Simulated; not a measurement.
# Relaxation around Sb on the Si site in SiC

Sb on the Si site in SiC, a crystal with space group F4̄3m: charge state −1, in a supercell of 54 atoms. The atoms were relaxed with PBE.

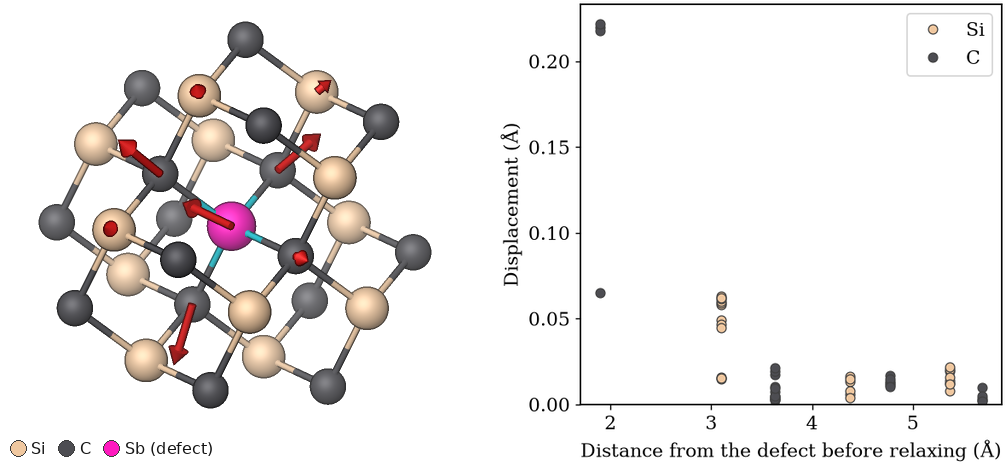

Left: the surroundings of the defect before relaxing, with arrows 6 times as long as the displacements. Right: how far each other atom moves.

The nearest neighbours of the Sb atom are four C. Their distance from it grows from 1.90 to 2.09 Å on average. They don't all do so alike: afterwards they lie between 2.05 and 2.20 Å away. Sb itself leaves the site's centre by 0.24 Å. The largest displacement of another atom is 0.22 Å; beyond 4.6 Å, half the shortest distance between a defect and its periodic image, no atom moves by more than 0.03 Å.

Cost of the run (relaxation of atoms, PBE, Si26SbC27, 54 atoms, charge -1, k-mesh 1×1×1, cutoff 420 eV): 35 s of wall time on 4 threads of Arm Neoverse V1, shared host.
